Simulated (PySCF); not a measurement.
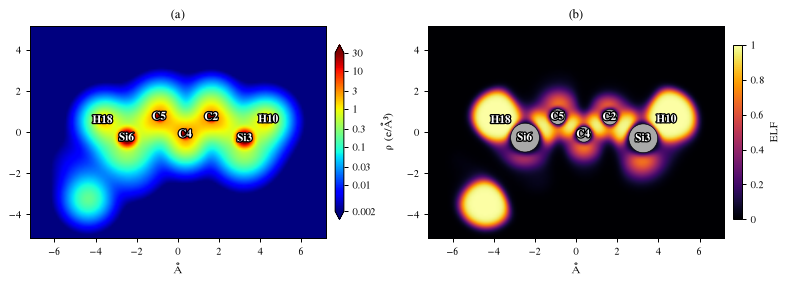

*C3H13FSSi3. (a) electron density; (b) electron localisation function on the plane of atoms C2, C4 and C5. Grey discs cover the atomic cores in the ELF map.*

Geometry: GFN2-xTB.

The calculation used PBE0/pcSseg-1, SCF density, gas phase, non-relativistic (PySCF 2.14.0).

The calculation's input:

```
{"job": {"kind": "nmr", "xc": "PBE0", "basis": "pcSseg-1"}, "charge": 0, "multiplicity": 1}
F     -2.891935    -0.484181    -1.740748
C     -2.452980     0.291423    -0.664302
Si    -3.736708     0.102060     0.752481
C     -1.044603    -0.146489    -0.287771
C     -0.043047     0.092913    -1.416772
Si     1.716701    -0.446508    -0.976316
S      2.271295     0.725492     0.744518
Si     4.319218     0.195651     1.078894
H     -2.428450     1.317162    -1.053518
H     -5.055482     0.395507     0.196760
H     -3.368787     1.050848     1.802619
H     -3.673893    -1.275926     1.236057
H     -0.739331     0.407666     0.601681
H     -1.067471    -1.208588    -0.034336
H     -0.047959     1.155213    -1.671706
H     -0.375007    -0.445236    -2.305671
H      1.798086    -1.856928    -0.602735
H      2.660534    -0.152661    -2.052090
H      4.705683     1.061818     2.177748
H      4.379089    -1.219914     1.422074
H      5.066127     0.457623    -0.145147
```

Command:

```sh
OMP_NUM_THREADS=1 python probes_run.py task.json out
```

Q: Describe what can be read from this map.

A: Atoms in the plane: C, Si and H.
C–C (1.52 Å): ρ at the midpoint is about 1.7 e/Å³; the ELF peaks at about 0.95 between the atoms; a covalent bond.
C–Si (1.89 Å): the density is about 0.94 e/Å³ at the midpoint; the ELF peaks at about 0.95 between the atoms; a shared electron pair.
Si–H (1.46 Å): ρ is about 0.81 e/Å³ halfway; the ELF climbs to about 1 towards the hydrogen, as it does in any bond to H.

Timing: the PBE0/pcSseg-1 NMR shielding run behind this (21 atoms in its input) took 59 s of wall time on one thread of Arm Neoverse V2, with a peak memory of 1.1 GiB. The host was shared, so the time is rough.
